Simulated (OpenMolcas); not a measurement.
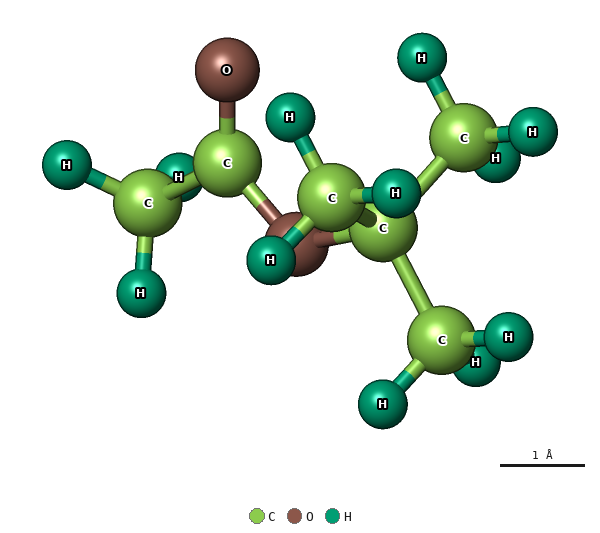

**Figure 1.** The structure (ball-and-stick view, seen at a tilt). Bond lengths as drawn: C–C 1.51 to 1.53 Å, C–H 1.08 to 1.09 Å and C–O 1.20 to 1.45 Å.

## C6H12O2: single-point calculation (part 1 of 3)

System: C6H12O2 (tert-butyl acetate), SMILES CC(=O)OC(C)(C)C.
Method: CASSCF/ANO-RCC-VDZP, DKH2 (OpenMolcas 26.06).

The geometry comes from this level: GFN2-xTB.

## Input
```
&GATEWAY
  COORD
  20
  angstrom
  C        2.462530       0.335170      -1.628010
  C        1.339820      -0.382450      -0.914390
  O        1.196150      -1.577540      -0.918050
  O        0.548370       0.496920      -0.308030
  C       -0.627900       0.079990       0.434200
  C       -1.609540      -0.635850      -0.492590
  C       -1.228440       1.389910       0.944460
  C       -0.220010      -0.815540       1.603330
  H        3.368140      -0.261100      -1.569430
  H        2.190650       0.444300      -2.676120
  H        2.617950       1.318510      -1.196620
  H       -1.842940      -0.005290      -1.347960
  H       -1.181460      -1.568420      -0.849450
  H       -2.527810      -0.852620       0.046130
  H       -2.121870       1.186990       1.527400
  H       -1.488980       2.032320       0.107550
  H       -0.508740       1.911700       1.568880
  H       -1.091100      -1.041640       2.211780
  H        0.519850      -0.309800       2.220440
  H        0.205320      -1.745560       1.236480
  BASIS=ANO-RCC-MB
  GROUP=NoSym

&SEWARD

&RASSCF
  FILEORB=$CurrDir/step1.ScfOrb
  SPIN=1
  NACTEL=4 0 0
  INACTIVE=30
  RAS2=4
  ORBLISTING=Nothing
>>> COPY $Project.RunFile RUNFIL1
>>> COPY $Project.RasOrb INPORB

&GATEWAY
  COORD
  20
  angstrom
  C        2.462530       0.335170      -1.628010
  C        1.339820      -0.382450      -0.914390
  O        1.196150      -1.577540      -0.918050
  O        0.548370       0.496920      -0.308030
  C       -0.627900       0.079990       0.434200
  C       -1.609540      -0.635850      -0.492590
  C       -1.228440       1.389910       0.944460
  C       -0.220010      -0.815540       1.603330
  H        3.368140      -0.261100      -1.569430
  H        2.190650       0.444300      -2.676120
  H        2.617950       1.318510      -1.196620
  H       -1.842940      -0.005290      -1.347960
  H       -1.181460      -1.568420      -0.849450
  H       -2.527810      -0.852620       0.046130
  H       -2.121870       1.186990       1.527400
  H       -1.488980       2.032320       0.107550
  H       -0.508740       1.911700       1.568880
  H       -1.091100      -1.041640       2.211780
  H        0.519850      -0.309800       2.220440
  H        0.205320      -1.745560       1.236480
  BASIS=ANO-RCC-VDZP
  GROUP=NoSym
  RICD

&SEWARD
>>> COPY $Project.RunFile RUNFIL2

&EXPBAS

&RASSCF
  FILEORB=$Project.ExpOrb
  SPIN=1
  NACTEL=4 0 0
  INACTIVE=30
  RAS2=4
  ORBLISTING=Nothing
  ORBAPPEAR=Compact
```

Machine: 1 thread of Arm Neoverse V1, 24 GiB of memory available, shared host.

Launched with:
```bash
export MOLCAS_MEM=1860
pymolcas step2.inp > step2.log
```

## What the program printed
```
--- Start Module: gateway ---

                                              &GATEWAY

                       available to each process: 1.9 GB of memory, 1 thread

++    Symmetry information:
      ---------------------

                    Character Table for C1

                             E
                    a        1  x, y, xy, Rz, z, xz, Ry, yz, Rx, I
--

++    Basis set information:
      ----------------------

      Basis set label: C.ANO-RCC...2S1P.

      Electronic valence basis set:
      ------------------
      Associated Effective Charge   6.000000 au
      Associated Actual Charge      6.000000 au
      Nuclear Model: Point charge

      Shell  nPrim  nBasis  Cartesian Spherical Contaminant
         s      14       2        X
         p       9       1        X

      Basis set label: O.ANO-RCC...2S1P.

      Electronic valence basis set:
      ------------------
      Associated Effective Charge   8.000000 au
      Associated Actual Charge      8.000000 au
      Nuclear Model: Point charge

      Shell  nPrim  nBasis  Cartesian Spherical Contaminant
         s      14       2        X
         p       9       1        X

      Basis set label: C.ANO-RCC...2S1P.

      Electronic valence basis set:
      ------------------
      Associated Effective Charge   6.000000 au
      Associated Actual Charge      6.000000 au
      Nuclear Model: Point charge

      Shell  nPrim  nBasis  Cartesian Spherical Contaminant
         s      14       2        X
         p       9       1        X

      Basis set label: H.ANO-RCC...1S.

      Electronic valence basis set:
      ------------------
      Associated Effective Charge   1.000000 au
      Associated Actual Charge      1.000000 au
      Nuclear Model: Point charge

      Shell  nPrim  nBasis  Cartesian Spherical Contaminant
         s       8       1        X
--

++    Molecular structure info:
      -------------------------

                    ************************************************
                    **** Cartesian Coordinates / bohr, angstrom ****
                    ************************************************

     Center  Label                x              y              z                     x              y              z
        1      C1               4.653507       0.633380      -3.076493              2.462530       0.335170      -1.628010
        2      C2               2.531893      -0.722726      -1.727947              1.339820      -0.382450      -0.914390
        3      O3               2.260396      -2.981119      -1.734863              1.196150      -1.577540      -0.918050
        4      O4               1.036269       0.939043      -0.582092              0.548370       0.496920      -0.308030
        5      C5              -1.186559       0.151159       0.820519             -0.627900       0.079990       0.434200
        6      C6              -3.041590      -1.201582      -0.930860             -1.609540      -0.635850      -0.492590
        7      C7              -2.321415       2.626549       1.784771             -1.228440       1.389910       0.944460
        8      C8              -0.415759      -1.541147       3.029855             -0.220010      -0.815540       1.603330
        9      H9               6.364862      -0.493407      -2.965793              3.368140      -0.261100      -1.569430
       10      H10              4.139729       0.839605      -5.057134              2.190650       0.444300      -2.676120
       11      H11              4.947209       2.491623      -2.261284              2.617950       1.318510      -1.196620
       12      H12             -3.482652      -0.009997      -2.547275             -1.842940      -0.005290      -1.347960
       13      H13             -2.232636      -2.963884      -1.605228             -1.181460      -1.568420      -0.849450
       14      H14             -4.776869      -1.611218       0.087173             -2.527810      -0.852620       0.046130
       15      H15             -4.009753       2.243086       2.886368             -2.121870       1.186990       1.527400
       16      H16             -2.813764       3.840528       0.203240             -1.488980       2.032320       0.107550
       17      H17             -0.961379       3.612589       2.964754             -0.508740       1.911700       1.568880
       18      H18             -2.061880      -1.968414       4.179658             -1.091100      -1.041640       2.211780
       19      H19              0.982374      -0.585437       4.196023              0.519850      -0.309800       2.220440
       20      H20              0.387999      -3.298630       2.336609              0.205320      -1.745560       1.236480

                    *************************************************
                    **** InterNuclear Distances / bohr, angstrom ****
                    *************************************************

     Atom centers         bohr        angstrom
   11 H11       1 C1      2.050340        1.084993
    9 H9        1 C1      2.051984        1.085863
   15 H15       7 C7      2.052083        1.085916
   17 H17       7 C7      2.052881        1.086338
   18 H18       8 C8
   13 H13       6 C6      2.053019        1.086411
   14 H14       6 C6      2.053135        1.086472
   20 H20       8 C8
   16 H16       7 C7      2.053629        1.086734
   12 H12       6 C6      2.056018        1.087998
   19 H19       8 C8      2.056236        1.088113
   10 H10       1 C1      2.056559        1.088284
    3 O3        2 C2      2.274664        1.203700
    4 O4        2 C2      2.512239        1.329420
    5 C5        4 O4      2.743910        1.452015
    2 C2        1 C1      2.856369        1.511526
    6 C6        5 C5      2.887625        1.528065
    8 C8        5 C5      2.887767        1.528140
    7 C7        5 C5      2.888812        1.528694
   10 H10       9 H9      3.331944        1.763189
   17 H17      16 H16     3.333053        1.763776
   14 H14      13 H13     3.341713        1.768358
   20 H20      18 H18     3.341888        1.768451
   20 H20      19 H19     3.342473        1.768760
   17 H17      15 H15     3.342793        1.768930
   13 H13      12 H12     3.342970        1.769023
   14 H14      12 H12     3.343535        1.769322
   19 H19      18 H18     3.343707        1.769414
   16 H16      15 H15     3.343858        1.769493
   11 H11      10 H10     3.346336        1.770805
   11 H11       9 H9      3.378828        1.787999
   10 H10       2 C2      4.013664        2.123940
    9 H9        2 C2      4.034415        2.134920
   11 H11       2 C2      4.055889        2.146284
   14 H14       5 C5      4.066214        2.151748
   18 H18       5 C5      4.067259        2.152301
   15 H15       5 C5      4.076066        2.156961
   17 H17       5 C5      4.077983        2.157976
   12 H12       5 C5      4.079222        2.158631
   16 H16       5 C5      4.079249        2.158646
   19 H19       5 C5      4.079323        2.158685
   20 H20       5 C5      4.083969        2.161144
   13 H13       5 C5      4.084363        2.161352
    4 O4        3 O3      4.265563        2.257239
    4 O4        1 C1      4.404529        2.330776
    7 C7        4 O4      4.441144        2.350152
   20 H20       3 O3      4.492612        2.377388
   13 H13       3 O3      4.494935        2.378617
   11 H11       4 O4      4.530523        2.397449
    3 O3        1 C1      4.537791        2.401296
    5 C5        2 C2      4.591866        2.429911
    8 C8        4 O4      4.615830        2.442592
    6 C6        4 O4      4.618750        2.444137
   20 H20      13 H13     4.745298        2.511104
    7 C7        6 C6      4.748462        2.512778
    8 C8        7 C7      4.748837        2.512976
    8 C8        6 C6      4.764195        2.521103
   16 H16      12 H12     4.779047        2.528963
   19 H19      17 H17     4.787236        2.533296
   18 H18      15 H15     4.817006        2.549050
   15 H15      14 H14     4.824896        2.553225
   17 H17       4 O4      4.870171        2.577184
   16 H16       4 O4      4.884478        2.584754
   18 H18      14 H14     4.924143        2.605744
    9 H9        3 O3      4.954850        2.621994
   19 H19       4 O4      5.015709        2.654199
   12 H12       4 O4      5.018293        2.655566
   16 H16       6 C6      5.173100        2.737487
   13 H13       8 C8      5.177761        2.739953
   20 H20       6 C6      5.180351        2.741324
   17 H17       8 C8      5.182947        2.742698
   14 H14       7 C7      5.183605        2.743046
   20 H20       4 O4      5.186226        2.744433
   18 H18       7 C7      5.188115        2.745432
   13 H13       4 O4      5.192820        2.747922
   19 H19       7 C7      5.200579        2.752028
   12 H12       7 C7      5.202544        2.753068
   15 H15       8 C8      5.220901        2.762782
   15 H15       6 C6      5.232046        2.768680
   18 H18       6 C6      5.259778        2.783355
   14 H14       8 C8      5.261517        2.784275
   13 H13       2 C2      5.266743        2.787041
   20 H20       2 C2      5.268033        2.787723
    5 C5        3 O3      5.312498        2.811253
   10 H10       3 O3      5.400676        2.857915
   10 H10       4 O4      5.446774        2.882309
    6 C6        3 O3      5.650152        2.989932
    6 C6        2 C2      5.650518        2.990126
    8 C8        3 O3      5.651359        2.990570
    8 C8        2 C2      5.656424        2.993251
--

            Nuclear Potential Energy            412.78472224 au

--- Stop Module: gateway /rc=_RC_ALL_IS_WELL_ ---

--- Start Module: seward ---

                                              &SEWARD

                       available to each process: 1.9 GB of memory, 1 thread

               SEWARD will generate:
                  Multipole Moment integrals up to order  2
                  Kinetic Energy integrals
                  Nuclear Attraction integrals (point charge)
                  One-Electron Hamiltonian integrals
                  Velocity integrals
                  Relativistic Douglas-Kroll-Hess integrals:
                    - Parametrization         : EXP
                    - DKH order of Hamiltonian: 2
                    - DKH order of Properties : 0
                         - multipole moment operators
                         - electric potential operators
                         - contact operators
                  Orbital angular momentum around (  0.4465  -0.2688  -0.3086 )
                  Velocity quadrupole around (  0.4465  -0.2688  -0.3086 )
                  Atomic mean-field integrals
                  Two-Electron Repulsion integrals

                   Integrals are discarded if absolute value <: 1.00E-14
                   Integral cutoff threshold is set to       <: 1.00E-16

            Nuclear Potential Energy            412.78472224 au

      Basis set specifications :
      Symmetry species         a
      Basis functions           52

--- Stop Module: seward /rc=_RC_ALL_IS_WELL_ ---
--- Module seward spent 11 seconds ---

--- Start Module: rasscf ---

                                              &RASSCF

                       available to each process: 1.9 GB of memory, 1 thread

      Header of the ONEINT file:
      --------------------------

      OrdInt status: non-squared

      Cartesian coordinates in angstrom:
      -----------------------------------------------------
      No.  Label        X            Y            Z
      -----------------------------------------------------
       1   C1         2.46253000   0.33517000  -1.62801000
       2   C2         1.33982000  -0.38245000  -0.91439000
       3   O3         1.19615000  -1.57754000  -0.91805000
       4   O4         0.54837000   0.49692000  -0.30803000
       5   C5        -0.62790000   0.07999000   0.43420000
       6   C6        -1.60954000  -0.63585000  -0.49259000
       7   C7        -1.22844000   1.38991000   0.94446000
       8   C8        -0.22001000  -0.81554000   1.60333000
       9   H9         3.36814000  -0.26110000  -1.56943000
      10   H10        2.19065000   0.44430000  -2.67612000
      11   H11        2.61795000   1.31851000  -1.19662000
      12   H12       -1.84294000  -0.00529000  -1.34796000
      13   H13       -1.18146000  -1.56842000  -0.84945000
      14   H14       -2.52781000  -0.85262000   0.04613000
      15   H15       -2.12187000   1.18699000   1.52740000
      16   H16       -1.48898000   2.03232000   0.10755000
      17   H17       -0.50874000   1.91170000   1.56888000
      18   H18       -1.09110000  -1.04164000   2.21178000
      19   H19        0.51985000  -0.30980000   2.22044000
      20   H20        0.20532000  -1.74556000   1.23648000
      -----------------------------------------------------
      Nuclear repulsion energy =  412.78472224

++    Wave function specifications:
      -----------------------------

      Number of closed shell electrons          60
      Number of electrons in active shells       4
      Max number of holes in RAS1 space          0
      Max nr of electrons in RAS3 space          0
      Number of inactive orbitals               30
      Number of active orbitals                  4
      Number of secondary orbitals              18
      Spin quantum number                      0.0
      State symmetry                             1
--

++    Orbital specifications:
      -----------------------

      Symmetry species                           1
                                                 a
      Frozen orbitals                            0
      Inactive orbitals                         30
      Active orbitals                            4
      RAS1 orbitals                              0
      RAS2 orbitals                              4
      RAS3 orbitals                              0
      Secondary orbitals                        18
      Deleted orbitals                           0
      Number of basis functions                 52
--

++    CI expansion specifications:
      ----------------------------

      Number of CSFs                            20
      Number of spin combinations               21
      Number of determinants                    36
      Number of root(s) required                 1
      Root chosen for geometry opt.              1
      CI root used                               1

      highest root included in the CI            1
      max. size of the explicit Hamiltonian     20
--

++    Optimization specifications:
      ----------------------------

      RASSCF algorithm: Conventional
      Maximum number of macro iterations       200
      Maximum number of SX iterations          100
      Threshold for RASSCF energy            1.000E-08
      Threshold for max MO rotation          1.000E-01
      Threshold for max BLB element          1.000E-04
      Level shift parameter                  5.000E-01
      Make Quasi-Newton update
--

      The MO-coefficients are taken from the file:
      step1.ScfOrb
      Title: SCF orbitals

      Total molecular charge    0.00
```

Time and hardware: the OpenMolcas run behind this (20 atoms in its input) took 53 s on one thread of Arm Neoverse V1. The machine was shared with other jobs, which can slow a run.
